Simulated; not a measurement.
## AlPN₃H₉: molecular dynamics (part 1 of 4)

System: AlPN₃H₉.
Method: RKS BHLYP-D4/def2-SVP.

It belongs to a series of runs on one base structure; here: dynamics from the highest image of the converged band. Figures and captions count atoms from 1; the log counts them from 0 in places.

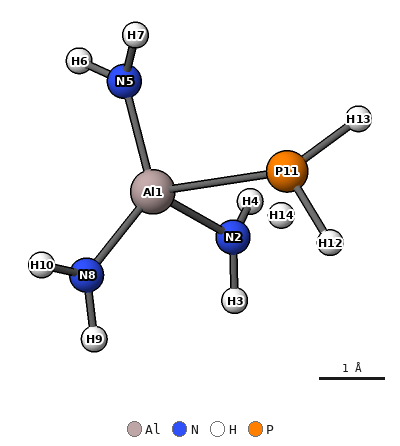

The structure as given in the input (ball-and-stick view, seen at a tilt; atoms are numbered from 1 in the order of the input). Sticks mark near contacts. Bond lengths as drawn: Al–N 1.77 to 1.88 Å, Al–P 2.58 Å, H–N 1.01 Å and H–P 1.41 Å.

### The input
```yaml
crystal:
  periodic: [false, false, false]
  atoms:
    - { symbol: Al, position_ang: [-0.151343, 0.185097, 0.023127] }
    - { symbol: "N", position_ang: [-0.271813, -0.246768, 1.85153] }
    - { symbol: H, position_ang: [-1.037469, -0.787085, 2.231027] }
    - { symbol: H, position_ang: [0.571765, -0.454911, 2.368843] }
    - { symbol: "N", position_ang: [1.495118, 0.421939, -0.606762] }
    - { symbol: H, position_ang: [2.100255, -0.327787, -0.89965] }
    - { symbol: H, position_ang: [1.817612, 1.290412, -0.999818] }
    - { symbol: "N", position_ang: [-1.555834, -0.435504, -0.861233] }
    - { symbol: H, position_ang: [-2.378622, -0.851526, -0.458654] }
    - { symbol: H, position_ang: [-1.708014, -0.271054, -1.842641] }
    - { symbol: P, position_ang: [-0.627394, 2.588079, 0.837079] }
    - { symbol: H, position_ang: [-1.893198, 2.956434, 1.329618] }
    - { symbol: H, position_ang: [0.201628, 3.306197, 1.719952] }
    - { symbol: H, position_ang: [-0.521689, 1.143276, 1.76298] }
basis:
  gaussian: { orbitals: def2-SVP }
hamiltonian:
  xc: { name: BHLYP }
  dispersion: d4
md:
  timestep: 0.5
  n_steps: 200
  ensemble: nve
  temperature: 100.0
  initial_velocities: maxwell_boltzmann
  seed: 4431
```

Hardware: 4 threads of Arm Neoverse V2, 24 GiB of memory available, shared host.

Launch command:
```bash
dft run input.yaml --threads 4 --pin off --max-ram 5120MiB --backend cpu --events-out ev --progress --plain --runs-dir out
```

### Log
```
Engine: dft, aarch64-unknown-linux-gnu
Functional definition: BHLYP
  parameter a = 0.5
  exchange = (1 - a)*b88_x + a*exact_x
  correlation = lyp_c
1311 factors; integrals over basis functions are off by at most 4.4e-4 eV
mean field evaluation 1: about -20481.2188 eV, gradient 7.6e1 eV
mean field evaluation 2: about -20478.8089 eV, gradient 8.0e1 eV
mean field evaluation 4: about -20492.7035 eV, gradient 1.9e0 eV
mean field evaluation 8: about -20492.7545 eV, gradient 8.2e-2 eV
mean field evaluation 16: about -20492.7545 eV, gradient 2.1e-5 eV
mean field -20492.75454478 eV, -753.0948390328 hartree, gradient 2.1e-5 eV, S^2 0.000000; 0 other end points of the search recorded, 0 dependent functions left out
the calculation of the forces begins
reference -20492.75474302 eV, -753.0948463181 hartree; 29, 29 occupied and 94, 94 virtual orbitals, 1311 factors
md step     0: t =     0.00 fs  T =   100.0 K  F+E_penalty+E_count = -20493.15895617 eV  E_kin = 0.155112 eV  conserved = -20493.00384417 eV  (27 SCF iters)
these checks for a lower state are left out or cut short: starts, cluster_reference, orbital_swaps, neighbouring_geometries, increment
1311 factors; integrals over basis functions are off by at most 4.3e-4 eV
mean field -20492.75184899 eV, -753.0947399644 hartree, gradient 1.5e-5 eV, S^2 0.000000; 0 other end points of the search recorded, 0 dependent functions left out
the calculation of the forces begins
reference -20492.75204724 eV, -753.0947472497 hartree; 29, 29 occupied and 94, 94 virtual orbitals, 1311 factors
md step     1: t =     0.50 fs  T =    98.3 K  F+E_penalty+E_count = -20493.15633268 eV  E_kin = 0.152535 eV  conserved = -20493.00379807 eV  (25 SCF iters)
[... from here on the SCF iterations and repeated set-up lines of each step are left out, up to the last step ...]
md step     2: t =     1.00 fs  T =    93.9 K  F+E_penalty+E_count = -20493.14931355 eV  E_kin = 0.145639 eV  conserved = -20493.00367472 eV  (25 SCF iters)
md step     3: t =     1.50 fs  T =    87.9 K  F+E_penalty+E_count = -20493.13983323 eV  E_kin = 0.136312 eV  conserved = -20493.00352115 eV  (25 SCF iters)
md step     4: t =     2.00 fs  T =    81.8 K  F+E_penalty+E_count = -20493.13029670 eV  E_kin = 0.126903 eV  conserved = -20493.00339367 eV  (25 SCF iters)
md step     5: t =     2.50 fs  T =    77.0 K  F+E_penalty+E_count = -20493.12270150 eV  E_kin = 0.119367 eV  conserved = -20493.00333416 eV  (25 SCF iters)
md step     6: t =     3.00 fs  T =    73.9 K  F+E_penalty+E_count = -20493.11798639 eV  E_kin = 0.114633 eV  conserved = -20493.00335384 eV  (25 SCF iters)
md step     7: t =     3.50 fs  T =    72.5 K  F+E_penalty+E_count = -20493.11585653 eV  E_kin = 0.112426 eV  conserved = -20493.00343091 eV  (25 SCF iters)
md step     8: t =     4.00 fs  T =    71.9 K  F+E_penalty+E_count = -20493.11512313 eV  E_kin = 0.111601 eV  conserved = -20493.00352199 eV  (25 SCF iters)
md step     9: t =     4.50 fs  T =    71.4 K  F+E_penalty+E_count = -20493.11437951 eV  E_kin = 0.110798 eV  conserved = -20493.00358200 eV  (25 SCF iters)
md step    10: t =     5.00 fs  T =    70.3 K  F+E_penalty+E_count = -20493.11270078 eV  E_kin = 0.109116 eV  conserved = -20493.00358442 eV  (25 SCF iters)
md step    11: t =     5.50 fs  T =    68.7 K  F+E_penalty+E_count = -20493.11005167 eV  E_kin = 0.106518 eV  conserved = -20493.00353350 eV  (24 SCF iters)
md step    12: t =     6.00 fs  T =    66.9 K  F+E_penalty+E_count = -20493.10721614 eV  E_kin = 0.103754 eV  conserved = -20493.00346207 eV  (25 SCF iters)
md step    13: t =     6.50 fs  T =    65.7 K  F+E_penalty+E_count = -20493.10528943 eV  E_kin = 0.101876 eV  conserved = -20493.00341377 eV  (25 SCF iters)
md step    14: t =     7.00 fs  T =    65.5 K  F+E_penalty+E_count = -20493.10500784 eV  E_kin = 0.101589 eV  conserved = -20493.00341845 eV  (25 SCF iters)
md step    15: t =     7.50 fs  T =    66.3 K  F+E_penalty+E_count = -20493.10629612 eV  E_kin = 0.102823 eV  conserved = -20493.00347357 eV  (25 SCF iters)
md step    16: t =     8.00 fs  T =    67.5 K  F+E_penalty+E_count = -20493.10830137 eV  E_kin = 0.104754 eV  conserved = -20493.00354705 eV  (25 SCF iters)
md step    17: t =     8.50 fs  T =    68.5 K  F+E_penalty+E_count = -20493.10988721 eV  E_kin = 0.106292 eV  conserved = -20493.00359569 eV  (25 SCF iters)
md step    18: t =     9.00 fs  T =    68.8 K  F+E_penalty+E_count = -20493.11029930 eV  E_kin = 0.106710 eV  conserved = -20493.00358950 eV  (25 SCF iters)
md step    19: t =     9.50 fs  T =    68.4 K  F+E_penalty+E_count = -20493.10962675 eV  E_kin = 0.106099 eV  conserved = -20493.00352795 eV  (25 SCF iters)
md step    20: t =    10.00 fs  T =    67.9 K  F+E_penalty+E_count = -20493.10881355 eV  E_kin = 0.105374 eV  conserved = -20493.00343949 eV  (25 SCF iters)
md step    21: t =    10.50 fs  T =    68.2 K  F+E_penalty+E_count = -20493.10921915 eV  E_kin = 0.105852 eV  conserved = -20493.00336746 eV  (28 SCF iters)
md step    22: t =    11.00 fs  T =    70.0 K  F+E_penalty+E_count = -20493.11194754 eV  E_kin = 0.108599 eV  conserved = -20493.00334889 eV  (25 SCF iters)
md step    23: t =    11.50 fs  T =    73.4 K  F+E_penalty+E_count = -20493.11727438 eV  E_kin = 0.113878 eV  conserved = -20493.00339618 eV  (25 SCF iters)
md step    24: t =    12.00 fs  T =    78.0 K  F+E_penalty+E_count = -20493.12445911 eV  E_kin = 0.120969 eV  conserved = -20493.00348961 eV  (25 SCF iters)
md step    25: t =    12.50 fs  T =    82.8 K  F+E_penalty+E_count = -20493.13205560 eV  E_kin = 0.128471 eV  conserved = -20493.00358467 eV  (25 SCF iters)
md step    26: t =    13.00 fs  T =    87.0 K  F+E_penalty+E_count = -20493.13860802 eV  E_kin = 0.134977 eV  conserved = -20493.00363075 eV  (25 SCF iters)
md step    27: t =    13.50 fs  T =    90.2 K  F+E_penalty+E_count = -20493.14344096 eV  E_kin = 0.139848 eV  conserved = -20493.00359326 eV  (25 SCF iters)
md step    28: t =    14.00 fs  T =    92.7 K  F+E_penalty+E_count = -20493.14719529 eV  E_kin = 0.143725 eV  conserved = -20493.00347075 eV  (25 SCF iters)
md step    29: t =    14.50 fs  T =    95.8 K  F+E_penalty+E_count = -20493.15184144 eV  E_kin = 0.148541 eV  conserved = -20493.00330077 eV  (26 SCF iters)
md step    30: t =    15.00 fs  T =   101.2 K  F+E_penalty+E_count = -20493.16009577 eV  E_kin = 0.156948 eV  conserved = -20493.00314745 eV  (26 SCF iters)
md step    31: t =    15.50 fs  T =   110.5 K  F+E_penalty+E_count = -20493.17443140 eV  E_kin = 0.171355 eV  conserved = -20493.00307590 eV  (26 SCF iters)
md step    32: t =    16.00 fs  T =   124.4 K  F+E_penalty+E_count = -20493.19608214 eV  E_kin = 0.192957 eV  conserved = -20493.00312518 eV  (30 SCF iters)
md step    33: t =    16.50 fs  T =   142.6 K  F+E_penalty+E_count = -20493.22445810 eV  E_kin = 0.221164 eV  conserved = -20493.00329377 eV  (30 SCF iters)
md step    34: t =    17.00 fs  T =   163.5 K  F+E_penalty+E_count = -20493.25718370 eV  E_kin = 0.253635 eV  conserved = -20493.00354820 eV  (30 SCF iters)
md step    35: t =    17.50 fs  T =   184.9 K  F+E_penalty+E_count = -20493.29064303 eV  E_kin = 0.286800 eV  conserved = -20493.00384322 eV  (29 SCF iters)
md step    36: t =    18.00 fs  T =   204.1 K  F+E_penalty+E_count = -20493.32071686 eV  E_kin = 0.316578 eV  conserved = -20493.00413878 eV  (29 SCF iters)
md step    37: t =    18.50 fs  T =   218.6 K  F+E_penalty+E_count = -20493.34343660 eV  E_kin = 0.339033 eV  conserved = -20493.00440340 eV  (30 SCF iters, 3 dispersion substeps)
md step    38: t =    19.00 fs  T =   226.2 K  F+E_penalty+E_count = -20493.35550632 eV  E_kin = 0.350907 eV  conserved = -20493.00459913 eV  (30 SCF iters, 3 dispersion substeps)
md step    39: t =    19.50 fs  T =   225.8 K  F+E_penalty+E_count = -20493.35488658 eV  E_kin = 0.350222 eV  conserved = -20493.00466474 eV  (30 SCF iters, 3 dispersion substeps)
md step    40: t =    20.00 fs  T =   217.4 K  F+E_penalty+E_count = -20493.34166160 eV  E_kin = 0.337139 eV  conserved = -20493.00452244 eV  (30 SCF iters, 3 dispersion substeps)
md step    41: t =    20.50 fs  T =   203.0 K  F+E_penalty+E_count = -20493.31907869 eV  E_kin = 0.314953 eV  conserved = -20493.00412531 eV  (30 SCF iters, 3 dispersion substeps)
md step    42: t =    21.00 fs  T =   187.3 K  F+E_penalty+E_count = -20493.29406680 eV  E_kin = 0.290536 eV  conserved = -20493.00353061 eV  (27 SCF iters, 3 dispersion substeps)
md step    43: t =    21.50 fs  T =   176.2 K  F+E_penalty+E_count = -20493.27621278 eV  E_kin = 0.273277 eV  conserved = -20493.00293600 eV  (29 SCF iters, 3 dispersion substeps)
md step    44: t =    22.00 fs  T =   175.5 K  F+E_penalty+E_count = -20493.27476665 eV  E_kin = 0.272161 eV  conserved = -20493.00260593 eV  (25 SCF iters, 3 dispersion substeps)
md step    45: t =    22.50 fs  T =   188.3 K  F+E_penalty+E_count = -20493.29477830 eV  E_kin = 0.292068 eV  conserved = -20493.00270996 eV  (24 SCF iters, 3 dispersion substeps)
md step    46: t =    23.00 fs  T =   213.7 K  F+E_penalty+E_count = -20493.33466169 eV  E_kin = 0.331459 eV  conserved = -20493.00320288 eV  (25 SCF iters, 3 dispersion substeps)
md step    47: t =    23.50 fs  T =   246.9 K  F+E_penalty+E_count = -20493.38685273 eV  E_kin = 0.382990 eV  conserved = -20493.00386286 eV  (31 SCF iters, 3 dispersion substeps)
md step    48: t =    24.00 fs  T =   281.5 K  F+E_penalty+E_count = -20493.44104016 eV  E_kin = 0.436596 eV  conserved = -20493.00444458 eV  (31 SCF iters, 3 dispersion substeps)
md step    49: t =    24.50 fs  T =   311.4 K  F+E_penalty+E_count = -20493.48782673 eV  E_kin = 0.483022 eV  conserved = -20493.00480500 eV  (30 SCF iters, 3 dispersion substeps)
md step    50: t =    25.00 fs  T =   332.7 K  F+E_penalty+E_count = -20493.52100678 eV  E_kin = 0.516087 eV  conserved = -20493.00491948 eV  (30 SCF iters, 3 dispersion substeps)
md step    51: t =    25.50 fs  T =   343.8 K  F+E_penalty+E_count = -20493.53812628 eV  E_kin = 0.533297 eV  conserved = -20493.00482890 eV  (30 SCF iters, 3 dispersion substeps)
md step    52: t =    26.00 fs  T =   345.2 K  F+E_penalty+E_count = -20493.54001675 eV  E_kin = 0.535429 eV  conserved = -20493.00458737 eV  (30 SCF iters, 3 dispersion substeps)
md step    53: t =    26.50 fs  T =   339.0 K  F+E_penalty+E_count = -20493.53004049 eV  E_kin = 0.525797 eV  conserved = -20493.00424388 eV  (30 SCF iters, 3 dispersion substeps)
md step    54: t =    27.00 fs  T =   328.5 K  F+E_penalty+E_count = -20493.51333416 eV  E_kin = 0.509486 eV  conserved = -20493.00384776 eV  (30 SCF iters, 3 dispersion substeps)
md step    55: t =    27.50 fs  T =   317.5 K  F+E_penalty+E_count = -20493.49599947 eV  E_kin = 0.492544 eV  conserved = -20493.00345571 eV  (30 SCF iters, 3 dispersion substeps)
md step    56: t =    28.00 fs  T =   310.1 K  F+E_penalty+E_count = -20493.48415682 eV  E_kin = 0.481026 eV  conserved = -20493.00313111 eV  (24 SCF iters, 3 dispersion substeps)
md step    57: t =    28.50 fs  T =   309.4 K  F+E_penalty+E_count = -20493.48291600 eV  E_kin = 0.479987 eV  conserved = -20493.00292901 eV  (24 SCF iters, 3 dispersion substeps)
md step    58: t =    29.00 fs  T =   317.6 K  F+E_penalty+E_count = -20493.49548224 eV  E_kin = 0.492601 eV  conserved = -20493.00288155 eV  (24 SCF iters, 3 dispersion substeps)
md step    59: t =    29.50 fs  T =   335.0 K  F+E_penalty+E_count = -20493.52263508 eV  E_kin = 0.519645 eV  conserved = -20493.00298972 eV  (25 SCF iters, 3 dispersion substeps)
md step    60: t =    30.00 fs  T =   360.7 K  F+E_penalty+E_count = -20493.56270903 eV  E_kin = 0.559482 eV  conserved = -20493.00322716 eV  (25 SCF iters, 3 dispersion substeps)
md step    61: t =    30.50 fs  T =   392.3 K  F+E_penalty+E_count = -20493.61201812 eV  E_kin = 0.608465 eV  conserved = -20493.00355340 eV  (29 SCF iters, 3 dispersion substeps)
md step    62: t =    31.00 fs  T =   426.5 K  F+E_penalty+E_count = -20493.66551832 eV  E_kin = 0.661590 eV  conserved = -20493.00392878 eV  (26 SCF iters, 3 dispersion substeps)
md step    63: t =    31.50 fs  T =   459.8 K  F+E_penalty+E_count = -20493.71747191 eV  E_kin = 0.713150 eV  conserved = -20493.00432153 eV  (30 SCF iters, 3 dispersion substeps)
md step    64: t =    32.00 fs  T =   488.2 K  F+E_penalty+E_count = -20493.76199143 eV  E_kin = 0.757287 eV  conserved = -20493.00470441 eV  (30 SCF iters, 3 dispersion substeps)
md step    65: t =    32.50 fs  T =   508.3 K  F+E_penalty+E_count = -20493.79353630 eV  E_kin = 0.788505 eV  conserved = -20493.00503177 eV  (30 SCF iters, 3 dispersion substeps)
md step    66: t =    33.00 fs  T =   517.3 K  F+E_penalty+E_count = -20493.80766392 eV  E_kin = 0.802447 eV  conserved = -20493.00521658 eV  (30 SCF iters, 3 dispersion substeps)
md step    67: t =    33.50 fs  T =   514.0 K  F+E_penalty+E_count = -20493.80235125 eV  E_kin = 0.797218 eV  conserved = -20493.00513279 eV  (29 SCF iters, 3 dispersion substeps)
md step    68: t =    34.00 fs  T =   499.7 K  F+E_penalty+E_count = -20493.77980186 eV  E_kin = 0.775126 eV  conserved = -20493.00467602 eV  (29 SCF iters, 3 dispersion substeps)
md step    69: t =    34.50 fs  T =   479.6 K  F+E_penalty+E_count = -20493.74780715 eV  E_kin = 0.743931 eV  conserved = -20493.00387658 eV  (30 SCF iters, 3 dispersion substeps)
md step    70: t =    35.00 fs  T =   461.6 K  F+E_penalty+E_count = -20493.71904666 eV  E_kin = 0.716063 eV  conserved = -20493.00298355 eV  (30 SCF iters, 3 dispersion substeps)
md step    71: t =    35.50 fs  T =   454.4 K  F+E_penalty+E_count = -20493.70725602 eV  E_kin = 0.704864 eV  conserved = -20493.00239243 eV  (29 SCF iters, 3 dispersion substeps)
md step    72: t =    36.00 fs  T =   463.5 K  F+E_penalty+E_count = -20493.72140723 eV  E_kin = 0.718999 eV  conserved = -20493.00240802 eV  (30 SCF iters, 3 dispersion substeps)
md step    73: t =    36.50 fs  T =   488.9 K  F+E_penalty+E_count = -20493.76130195 eV  E_kin = 0.758278 eV  conserved = -20493.00302434 eV  (29 SCF iters, 3 dispersion substeps)
md step    74: t =    37.00 fs  T =   524.6 K  F+E_penalty+E_count = -20493.81764320 eV  E_kin = 0.813706 eV  conserved = -20493.00393721 eV  (30 SCF iters, 3 dispersion substeps)
md step    75: t =    37.50 fs  T =   562.0 K  F+E_penalty+E_count = -20493.87642666 eV  E_kin = 0.871659 eV  conserved = -20493.00476741 eV  (29 SCF iters, 3 dispersion substeps)
md step    76: t =    38.00 fs  T =   592.7 K  F+E_penalty+E_count = -20493.92454972 eV  E_kin = 0.919276 eV  conserved = -20493.00527412 eV  (30 SCF iters, 3 dispersion substeps)
md step    77: t =    38.50 fs  T =   611.3 K  F+E_penalty+E_count = -20493.95356952 eV  E_kin = 0.948162 eV  conserved = -20493.00540716 eV  (30 SCF iters, 3 dispersion substeps)
md step    78: t =    39.00 fs  T =   616.0 K  F+E_penalty+E_count = -20493.96070736 eV  E_kin = 0.955470 eV  conserved = -20493.00523728 eV  (30 SCF iters, 3 dispersion substeps)
md step    79: t =    39.50 fs  T =   608.0 K  F+E_penalty+E_count = -20493.94798286 eV  E_kin = 0.943113 eV  conserved = -20493.00486966 eV  (30 SCF iters, 3 dispersion substeps)
md step    80: t =    40.00 fs  T =   590.7 K  F+E_penalty+E_count = -20493.92070084 eV  E_kin = 0.916301 eV  conserved = -20493.00439970 eV  (27 SCF iters, 3 dispersion substeps)
md step    81: t =    40.50 fs  T =   568.7 K  F+E_penalty+E_count = -20493.88597724 eV  E_kin = 0.882070 eV  conserved = -20493.00390682 eV  (29 SCF iters, 3 dispersion substeps)
md step    82: t =    41.00 fs  T =   546.7 K  F+E_penalty+E_count = -20493.85144580 eV  E_kin = 0.847985 eV  conserved = -20493.00346063 eV  (30 SCF iters, 3 dispersion substeps)
md step    83: t =    41.50 fs  T =   529.3 K  F+E_penalty+E_count = -20493.82408856 eV  E_kin = 0.820964 eV  conserved = -20493.00312427 eV  (30 SCF iters, 3 dispersion substeps)
md step    84: t =    42.00 fs  T =   519.8 K  F+E_penalty+E_count = -20493.80920220 eV  E_kin = 0.806261 eV  conserved = -20493.00294105 eV  (30 SCF iters, 3 dispersion substeps)
md step    85: t =    42.50 fs  T =   520.1 K  F+E_penalty+E_count = -20493.80968221 eV  E_kin = 0.806759 eV  conserved = -20493.00292294 eV  (30 SCF iters, 3 dispersion substeps)
md step    86: t =    43.00 fs  T =   530.4 K  F+E_penalty+E_count = -20493.82581710 eV  E_kin = 0.822770 eV  conserved = -20493.00304670 eV  (30 SCF iters, 3 dispersion substeps)
md step    87: t =    43.50 fs  T =   549.5 K  F+E_penalty+E_count = -20493.85563592 eV  E_kin = 0.852368 eV  conserved = -20493.00326782 eV  (29 SCF iters, 3 dispersion substeps)
md step    88: t =    44.00 fs  T =   575.1 K  F+E_penalty+E_count = -20493.89560277 eV  E_kin = 0.892062 eV  conserved = -20493.00354077 eV  (30 SCF iters, 3 dispersion substeps)
md step    89: t =    44.50 fs  T =   604.4 K  F+E_penalty+E_count = -20493.94132664 eV  E_kin = 0.937485 eV  conserved = -20493.00384119 eV  (30 SCF iters, 3 dispersion substeps)
md step    90: t =    45.00 fs  T =   634.3 K  F+E_penalty+E_count = -20493.98799301 eV  E_kin = 0.983830 eV  conserved = -20493.00416256 eV  (30 SCF iters, 3 dispersion substeps)
md step    91: t =    45.50 fs  T =   661.5 K  F+E_penalty+E_count = -20494.03049883 eV  E_kin = 1.025995 eV  conserved = -20493.00450346 eV  (30 SCF iters, 3 dispersion substeps)
md step    92: t =    46.00 fs  T =   682.5 K  F+E_penalty+E_count = -20494.06353032 eV  E_kin = 1.058694 eV  conserved = -20493.00483649 eV  (30 SCF iters, 3 dispersion substeps)
md step    93: t =    46.50 fs  T =   694.3 K  F+E_penalty+E_count = -20494.08202648 eV  E_kin = 1.076944 eV  conserved = -20493.00508239 eV  (30 SCF iters, 3 dispersion substeps)
md step    94: t =    47.00 fs  T =   694.5 K  F+E_penalty+E_count = -20494.08237944 eV  E_kin = 1.077263 eV  conserved = -20493.00511629 eV  (30 SCF iters, 3 dispersion substeps)
md step    95: t =    47.50 fs  T =   683.0 K  F+E_penalty+E_count = -20494.06426822 eV  E_kin = 1.059448 eV  conserved = -20493.00482020 eV  (30 SCF iters, 3 dispersion substeps)
md step    96: t =    48.00 fs  T =   662.8 K  F+E_penalty+E_count = -20494.03231205 eV  E_kin = 1.028132 eV  conserved = -20493.00418021 eV  (29 SCF iters, 3 dispersion substeps)
md step    97: t =    48.50 fs  T =   640.0 K  F+E_penalty+E_count = -20493.99615221 eV  E_kin = 0.992787 eV  conserved = -20493.00336536 eV  (29 SCF iters, 3 dispersion substeps)
md step    98: t =    49.00 fs  T =   622.2 K  F+E_penalty+E_count = -20493.96788318 eV  E_kin = 0.965182 eV  conserved = -20493.00270070 eV  (30 SCF iters, 3 dispersion substeps)
md step    99: t =    49.50 fs  T =   615.6 K  F+E_penalty+E_count = -20493.95730912 eV  E_kin = 0.954812 eV  conserved = -20493.00249669 eV  (27 SCF iters, 3 dispersion substeps)
md step   100: t =    50.00 fs  T =   621.9 K  F+E_penalty+E_count = -20493.96746130 eV  E_kin = 0.964614 eV  conserved = -20493.00284699 eV  (30 SCF iters, 3 dispersion substeps)
md step   101: t =    50.50 fs  T =   638.0 K  F+E_penalty+E_count = -20493.99320502 eV  E_kin = 0.989633 eV  conserved = -20493.00357213 eV  (29 SCF iters, 3 dispersion substeps)
md step   102: t =    51.00 fs  T =   657.2 K  F+E_penalty+E_count = -20494.02375075 eV  E_kin = 1.019397 eV  conserved = -20493.00435376 eV  (30 SCF iters, 3 dispersion substeps)
```
